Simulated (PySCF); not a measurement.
C7H9NOSi

```xyz
19

N     2.8190    2.4886    0.8406
C     2.8166    1.3553    0.6532
C     2.9477   -0.0252    0.4265
C     1.9450   -0.8585    0.1055
C     0.5509   -0.4729   -0.0324
C    -0.3541   -1.3853   -0.4333
C    -1.8286   -1.1941   -0.5904
Si   -2.3906    0.4047    0.2728
C    -0.8563    1.4722   -0.1056
O     0.3349    0.8226    0.3134
H     3.9613   -0.3951    0.5190
H     2.1620   -1.9034   -0.0638
H     0.0213   -2.3720   -0.6672
H    -2.0693   -1.1572   -1.6586
H    -2.3362   -2.0814   -0.2065
H    -2.5249    0.2111    1.7172
H    -3.5853    0.9824   -0.3419
H    -0.8417    2.4254    0.4227
H    -0.7817    1.6922   -1.1787
```

Geometry: GFN2-xTB.

The calculation used PBE0/pcSseg-1, SCF density, gas phase, non-relativistic (PySCF 2.14.0).

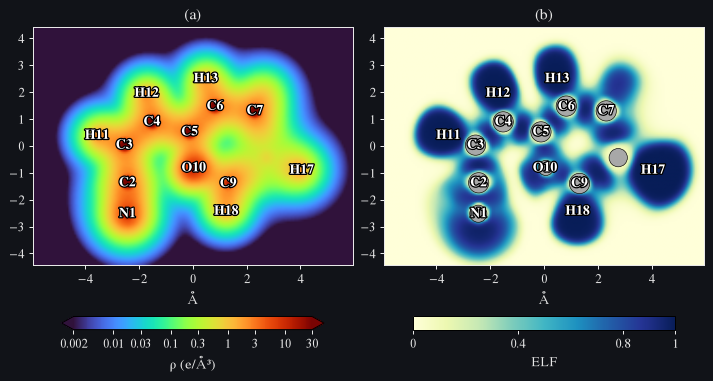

Figure 1. (a) electron density; (b) ELF on the plane of atoms C4, C3 and H11. Grey discs cover the atomic cores in the ELF map.

> Interpret the plot.

- Atoms in the plane: N, C, O and H.
- C–N (1.15 Å): the density is about 3.6 e/Å³ at the midpoint; the ELF peaks at about 0.85 between the atoms; a multiple bond.
- C–C (1.34 Å): the density is about 2.2 e/Å³ at the midpoint; the ELF peaks at about 0.95 between the atoms; a multiple bond.
- C–O (1.36 Å): the density is about 2.3 e/Å³ at the midpoint, with its minimum of 2 e/Å³ about 0.5 Å from C; the ELF peaks at about 0.90 between the atoms (a polar covalent bond).
- C–H (1.08 Å): the density is about 2 e/Å³ at the midpoint; the ELF climbs to about 1 towards the hydrogen, as it does in any bond to H: a covalent bond by its length.
- C–C (1.41 Å): the density is about 2 e/Å³ at the midpoint; the ELF peaks at about 0.95 between the atoms; a covalent bond.
- The ELF also peaks beside N1, away from the bonds: lone-pair regions.

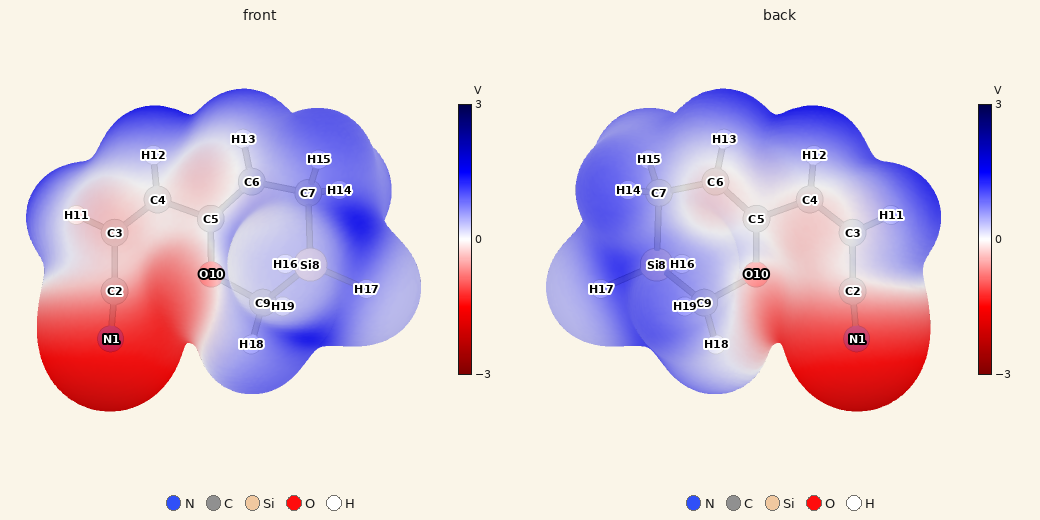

Figure 2. The molecular electrostatic potential painted on the density surface at 0.002 e/bohr³, seen from the front and from behind; red is negative and blue positive.

> Describe the electrostatic potential map.

The most negative region (about −2.1 V, or −48 kcal/mol for a unit charge) lies over N1, the most positive (about +1.4 V, or +32 kcal/mol for a unit charge) over Si8 and H12. N1 is a likely acceptor of a hydrogen bond.

> What dipole moment does the calculation give?

Its dipole moment is 5.05 D.

Cost: the PBE0/pcSseg-1 NMR shielding run behind this (19 atoms in its input) took 69 s (wall time) on one thread of Arm Neoverse V1, with a peak memory of 1 GiB. The host was shared, so the time is rough.
